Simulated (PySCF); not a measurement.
Run report: C6H6, NMR shielding calculation

- system: C6H6
- method: GIAO KT2/pcSseg-1 NMR shielding, non-relativistic, gas phase (PySCF 2.14.0)

The geometry comes from this level: GFN2-xTB, MD frame at 3399 fs, 250 K. Figures and captions count atoms from 1; the log counts them from 0 in places.

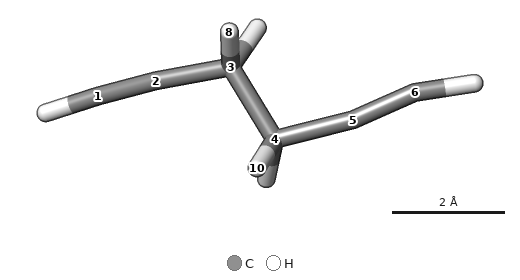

**Figure 1.** The structure (stick view, seen at a tilt; atoms are numbered from 1 in the order of the input). Bond lengths as drawn: C–C 1.20 to 1.52 Å and C–H 1.05 to 1.10 Å.

**The input**
```
{"job": {"kind": "nmr", "xc": "KT2", "basis": "pcSseg-1", "pop": false}, "charge": 0, "multiplicity": 1}
C      2.762198     0.208119    -0.991035
C      2.250193     0.544170     0.042665
C      1.492863     1.067636     1.163395
C      1.547827     2.588979     1.193264
C      0.502652     3.045538     2.095000
C     -0.423921     3.223642     2.841526
H      3.308987    -0.046973    -1.854126
H      1.759255     0.544671     2.079472
H      0.456165     0.713804     1.056774
H      2.493269     2.871265     1.574955
H      1.474985     3.080546     0.226952
H     -1.291576     3.653156     3.331406
```

The first line tells a small driver script what to run in PySCF; the rest is the geometry in Å.

Launch command:
```bash
OMP_NUM_THREADS=1 python <driver script> task.json out
```

**Log**
```
coarse grid: 10240 points
cycle   1  E = -236.1612747609  dE =  6.811e-01  |g| = 5.233e-01  |ddm| = 3.514e+00
cycle   2  E = -236.1446820180  dE =  1.659e-02  |g| = 5.710e-01  |ddm| = 1.660e+00
cycle   3  E = -236.2374745990  dE = -9.279e-02  |g| = 4.416e-02  |ddm| = 9.446e-01
cycle   4  E = -236.2373042085  dE =  1.704e-04  |g| = 5.166e-02  |ddm| = 7.880e-02
cycle   5  E = -236.2380167148  dE = -7.125e-04  |g| = 5.616e-03  |ddm| = 4.090e-02
cycle   6  E = -236.2380205908  dE = -3.876e-06  |g| = 3.915e-03  |ddm| = 6.562e-03
cycle   7  E = -236.2380240938  dE = -3.503e-06  |g| = 1.303e-03  |ddm| = 3.545e-03
final grid: 99480 points
cycle   8  E = -236.2421556367  dE = -1.652e-04  |g| = 1.395e-02  |ddm| = 9.776e-02
cycle   9  E = -236.2420531220  dE =  1.025e-04  |g| = 2.363e-02  |ddm| = 3.474e-02
cycle  10  E = -236.2421748623  dE = -1.217e-04  |g| = 1.120e-02  |ddm| = 2.579e-02
cycle  11  E = -236.2422086638  dE = -3.380e-05  |g| = 4.723e-04  |ddm| = 8.901e-03
cycle  12  E = -236.2422086610  dE =  2.789e-09  |g| = 4.859e-04  |ddm| = 8.876e-04
cycle  13  E = -236.2422087215  dE = -6.051e-08  |g| = 8.820e-05  |ddm| = 4.165e-04
cycle  14  E = -236.2422087234  dE = -1.876e-09  |g| = 2.620e-05  |ddm| = 1.106e-04
cycle  15  E = -236.2422087236  dE = -1.689e-10  |g| = 4.290e-06  |ddm| = 3.157e-05
```

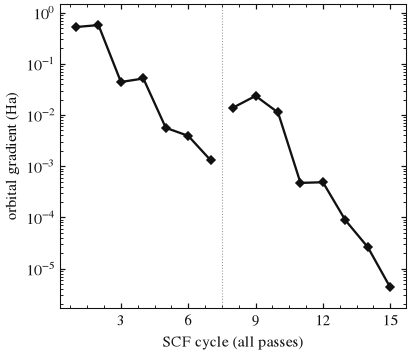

**Figure 2.** Convergence of the self-consistent field: orbital gradient against the SCF cycle. The dotted line marks the change from a coarse to the final integration grid. The first 7 cycles use a coarse grid, the final grid takes over at cycle 8, and the field converges after 15 cycles in all.

```
converged SCF energy = -236.2422087236

GIAO shielding tensors (ppm)
atom      isotropic    diamagn.    paramagn.     s11        s22        s33       span
  0 C      117.520     254.583    -137.063     49.566     52.576    250.417    200.851
  1 C      104.477     263.168    -158.691      6.864     12.721    293.845    286.982
  2 C      162.153     261.386     -99.232    142.529    155.258    188.673     46.143
  3 C      165.228     255.052     -89.825    145.753    161.945    187.985     42.232
  4 C      100.229     262.773    -162.544     -3.853     12.075    292.464    296.316
  5 C      116.101     257.303    -141.202     46.768     51.587    249.949    203.182
  6 H       29.914      33.420      -3.507     24.723     24.929     40.089     15.366
  7 H       29.119      30.213      -1.095     24.494     28.910     33.952      9.458
  8 H       28.704      39.209     -10.505     23.721     29.427     32.965      9.244
  9 H       29.809      22.833       6.975     25.527     29.262     34.636      9.109
 10 H       29.332      30.221      -0.889     24.447     29.290     34.258      9.812
 11 H       28.820      29.481      -0.661     23.895     24.064     38.502     14.607
```

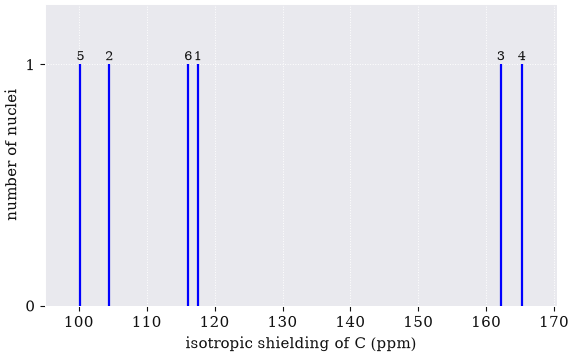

**Figure 3.** Isotropic shieldings of the carbon nuclei in this fixed geometry, labelled by atom number; shielding grows to the right, so chemical shift grows to the left. The least shielded is C5 (100.2 ppm), the most shielded C4 (165.2 ppm).

**Summary**

| quantity | value |
| --- | --- |
| outcome | converged |
| total energy | −236.242209 hartree |
| HOMO | −6.52 eV |
| LUMO | −0.41 eV |
| dipole moment | 0.28 D |
| isotropic shielding, C | 100.2 to 165.2 ppm |
| isotropic shielding, H | 28.7 to 29.9 ppm |
| hardware | 1 CPU thread, shared host |
| wall time | 14 s |
| peak memory | 0.49 GiB |

Hardware: one thread of AMD EPYC 7B13. The machine was shared with other jobs.
